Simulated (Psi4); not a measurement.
**C2H4O2 (methyl formate) at wB97M-V/6-311+G(d,p)**

What is the vertical singlet–triplet gap of C2H4O2 (methyl formate) at wB97M-V/6-311+G**? 

The calculation is run with Psi4 1.11.

1 further run of the same task is left out (set aside as unsound or not needed).

### Step 1. Starting point

The species is C2H4O2 (8 atoms), meant as a singlet with charge 0. SMILES: `COC=O`. Geometry: relaxed at PBE0-D4/def2-TZVP. This is one conformer, not always the lowest.

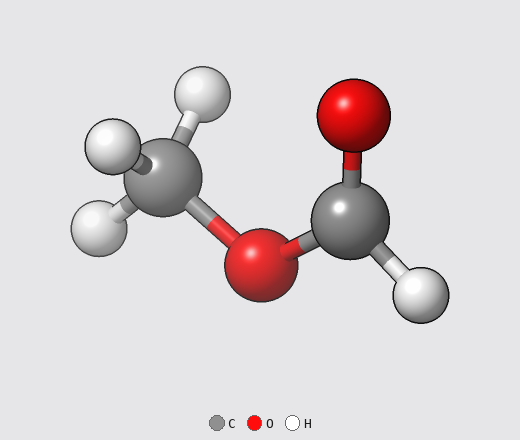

Viewed from a chosen angle; carbon grey, oxygen red, hydrogen white.

### Step 2. The energy at wB97M-V/6-311+G(d,p)

c2h4o2.xyz

```xyz
8
C2H4O2
C      0.012500     1.014000    -0.113700
O      0.065700    -0.091700     0.787600
C      0.016500    -1.291800     0.216700
O     -0.066200    -1.504700    -0.957200
H     -0.916500     0.996100    -0.684900
H      0.062500     1.905400     0.506600
H      0.853900     0.981700    -0.806900
H      0.064000    -2.066100     0.996100
```

run.py

```python
import numpy as np
from ase.calculators.psi4 import Psi4
from ase.io import read

atoms = read('c2h4o2.xyz')
calc = Psi4(atoms=atoms, method='wb97m-v', basis='6-311+G**', memory='1600MB', num_threads=1, charge=0, multiplicity=1, label='c2h4o2')
calc.psi4.set_options({'puream': True, 'e_convergence': 1e-09, 'd_convergence': 1e-08, 'scf_type': 'pk', 'dft_radial_points': 99, 'dft_spherical_points': 590})
atoms.calc = calc

print(f'energy: {atoms.get_potential_energy():.6f} eV')
```

The run is started by

```sh
$ python run.py
```

c2h4o2.dat:

```text
[...]
  Running in c1 symmetry.
[...]
  Nuclear repulsion =  122.958865102773274
[...]
  Multiplicity = 1
[...]
  Nalpha       = 16
  Nbeta        = 16
[...]
    Number of basis functions: 112
[...]
   @RKS iter   1:  -228.88880411260553   -5.41012e-01   5.74197e-03 DIIS/ADIIS
[...]
   @RKS iter  12:  -229.05095790662972   -6.73595e-12   3.87067e-09 DIIS
[...]
    Orbital Energies [Eh]
    ---------------------
    Doubly Occupied:
       1A    -19.393607     2A    -19.336371     3A    -10.482209
       4A    -10.404877     5A     -1.257883     6A     -1.168739
       7A     -0.870515     8A     -0.718486     9A     -0.657289
      10A     -0.609321    11A     -0.597978    12A     -0.536897
      13A     -0.512405    14A     -0.475902    15A     -0.422065
      16A     -0.400714
[...]
  @RKS Final Energy:  -229.05095790662972
   => Energetics <=
    Nuclear Repulsion Energy =            122.9588651027732737
    One-Electron Energy =                -555.1903110946796005
    Two-Electron Energy =                 224.1033122326400076
    DFT Exchange-Correlation Energy =     -21.0510883872059686
    Empirical Dispersion Energy =           0.0000000000000000
    VV10 Nonlocal Energy =                  0.1282642398425226
    Total Energy =                       -229.0509579066297192
[...]
 Multipole Moments:
 ------------------------------------------------------------------------------------
     Multipole            Electronic (a.u.)      Nuclear  (a.u.)        Total (a.u.)
 ------------------------------------------------------------------------------------
 L = 1.  Multiply by 2.5417464519 to convert [e a0] to [Debye]
 Dipole X            :          0.0027836            0.0345717            0.0373554
 Dipole Y            :         -2.8080968            3.3892693            0.5811724
 Dipole Z            :          0.3718995            0.1012125            0.4731120
 Magnitude           :                                                    0.7503278
[...]
```

Standard output:

```text
energy: -6232.794035 eV
```

Run time: 2.9 min. Hardware: 1 thread of Intel Xeon Platinum 8488C (Sapphire Rapids), shared host; peak memory 0.82 GiB.

### Step 3. The triplet, same level

c2h4o2.xyz is that of step 2.

job.py

```python
import psi4

psi4.set_memory(1600000000)
psi4.set_num_threads(1)
psi4.core.set_output_file('c2h4o2.out', False)

with open('c2h4o2.xyz') as f:
    atoms = ''.join(f.readlines()[2:])
geom = psi4.geometry('0 3\n' + atoms + 'symmetry c1\nno_reorient\nno_com')

psi4.set_options({
    'reference': 'uks',
    'puream': True,
    'e_convergence': 1e-09,
    'd_convergence': 1e-08,
    'scf_type': 'pk',
    'dft_radial_points': 99,
    'dft_spherical_points': 590,
    'maxiter': 200,
})

e, wfn = psi4.energy("wb97m-v/6-311+G**", molecule=geom, return_wfn=True)
print(f'total energy {e:.8f} hartree = {e * 27.211386:.5f} eV')
for k, v in sorted(psi4.core.scalar_variables().items()):
    print(f'{k:45s} {v:18.10f}')
```

The run is started by

```sh
$ python job.py
```

c2h4o2.out:

```text
[...]
  Running in c1 symmetry.
[...]
  Nuclear repulsion =  122.958865102773288
[...]
  Multiplicity = 3
[...]
  Nalpha       = 17
  Nbeta        = 15
[...]
    Number of basis functions: 112
[...]
   @UKS iter   1:  -228.72000257112964   -3.72210e-01   4.54395e-03 DIIS/ADIIS
[...]
   @UKS iter  16:  -228.84811355597157   -8.18545e-12   5.97157e-09 DIIS
[...]
   @S^2 Observed:                2.005150116E+00
[...]
    Orbital Energies [Eh]
    ---------------------
    Alpha Occupied:
       1A    -19.430986     2A    -19.379274     3A    -10.413491
       4A    -10.403595     5A     -1.293251     6A     -1.200716
       7A     -0.864418     8A     -0.728460     9A     -0.679053
      10A     -0.648687    11A     -0.620760    12A     -0.554001
      13A     -0.549283    14A     -0.492948    15A     -0.470663
      16A     -0.445633    17A     -0.193899
    Alpha Virtual:
      18A      0.040745    19A      0.057273    20A      0.067205
      21A      0.072821    22A      0.082271    23A      0.096906
      24A      0.113852    25A      0.150389    26A      0.198879
[...]
  @UKS Final Energy:  -228.84811355597157
   => Energetics <=
    Nuclear Repulsion Energy =            122.9588651027732880
    One-Electron Energy =                -554.7960562316918640
    Two-Electron Energy =                 223.9226659552919898
    DFT Exchange-Correlation Energy =     -21.0617665509754133
    Empirical Dispersion Energy =           0.0000000000000000
    VV10 Nonlocal Energy =                  0.1281781686304390
    Total Energy =                       -228.8481135559715653
[...]
 Multipole Moments:
 ------------------------------------------------------------------------------------
     Multipole            Electronic (a.u.)      Nuclear  (a.u.)        Total (a.u.)
 ------------------------------------------------------------------------------------
 L = 1.  Multiply by 2.5417464519 to convert [e a0] to [Debye]
 Dipole X            :         -0.4445853            0.4420069           -0.0025783
 Dipole Y            :         24.2747600          -23.8500445            0.4247155
 Dipole Z            :          1.2871748           -1.3755316           -0.0883568
 Magnitude           :                                                    0.4338166
[...]
```

On the terminal:

```text
total energy -228.84811356 hartree = -6227.27435 eV
CURRENT ENERGY                                   -228.8481135560
CURRENT REFERENCE ENERGY                         -228.8481135560
DD SOLVATION ENERGY                                 0.0000000000
DFT FUNCTIONAL TOTAL ENERGY                      -228.8481135560
DFT TOTAL ENERGY                                 -228.8481135560
DFT VV10 ENERGY                                     0.1281781686
DFT XC ENERGY                                     -21.0617665510
GRID ELECTRONS ALPHA                               17.0000009225
GRID ELECTRONS BETA                                15.0000010105
GRID ELECTRONS TOTAL                               32.0000019330
NUCLEAR REPULSION ENERGY                          122.9588651028
ONE-ELECTRON ENERGY                              -554.7960562317
PCM POLARIZATION ENERGY                             0.0000000000
PE ENERGY                                           0.0000000000
SCF ITERATION ENERGY                             -228.8481135560
SCF ITERATIONS                                     16.0000000000
SCF TOTAL ENERGY                                 -228.8481135560
TWO-ELECTRON ENERGY                               223.9226659553
XC GRID RADIAL POINTS                              99.0000000000
XC GRID SPHERICAL POINTS                          590.0000000000
XC GRID TOTAL POINTS                           447444.0000000000
```

Wall time 3.9 min (1 thread of Intel Xeon Platinum 8488C (Sapphire Rapids), shared host); peak memory 0.81 GiB.

### Step 4. Results

Level: wB97M-V/6-311+G**.

| quantity | value |
| --- | --- |
| singlet: total energy | -229.05096 Eh |
| singlet: dipole moment | 1.91 D |
| singlet: HOMO energy | -10.90 eV |
| singlet: LUMO energy | 1.08 eV |
| singlet: HOMO–LUMO gap | 11.98 eV |
| triplet: total energy | -228.84811 Eh |
| triplet: dipole moment | 1.10 D |
| triplet: HOMO energy (highest over α and β) | -5.28 eV |
| triplet: LUMO energy (lowest over α and β) | -3.21 eV |
| triplet: ⟨S²⟩ | 2.005 |
| vertical energy of the triplet above the singlet | 5.520 eV |

**Reading.** At this shape the triplet lies 5.52 eV (533 kJ/mol) above the singlet.
